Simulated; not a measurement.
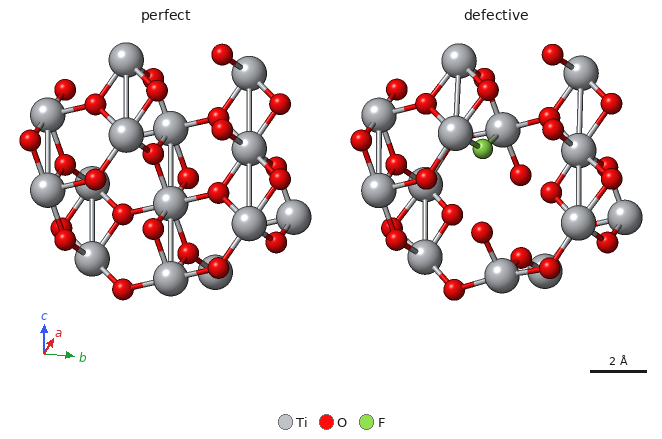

Left: perfect TiO₂. Right: the same region with a pair of point defects, after relaxing the atoms in a supercell of 72 sites. Style: ball-and-stick. Shown: the atoms within 5.4 Å of one point, in a slice 5.0 Å thick across the line of sight, from a free direction.

Method: DFT, PBEsol, PAW, plane waves. (plane-wave cutoff 420 eV; k-point mesh 1 × 1 × 1; mesh shifted by (0.25, 0.25, 0.25); collinear spin) Fermi-Dirac smearing of 0.01 eV. The axes drawn are those of the host's conventional cell.

### What kind of defect was made?

An oxygen atom is replaced by fluorine and a titanium atom is taken out (a vacancy), the two sites 1.9 Å apart.

The charge state of the cell is 0.

### How does the lattice respond?

In the host the O atom has 3 Ti at 1.94 to 1.97 Å; the F atom ends with 2 Ti at 1.96 to 2.01 Å. Around the empty Ti site the host had 6 O at 1.94 to 1.97 Å; after relaxation the nearest atoms are 5 O at 2.04 to 2.16 Å, 1 F at 2.13 Å. Of the host's atoms, an oxygen atom moves furthest from its site, by 0.22 Å. The F atom itself moves 0.19 Å from where it was put. The cell's net moment is 1.00 μB.

Run time: the PBEsol relaxation behind this (71 atoms in its input) needed 23 s of wall time on one NVIDIA GB200 GPU, with 8 threads of Arm Neoverse V2. Command: `dft run in.yaml --threads 8 --pin off --max-ram 118750MiB --runs-dir r --events-out ev --progress --plain --backend cuda --devices 0, --max-vram 170GiB`. The machine was shared with other jobs. The program was a development build.
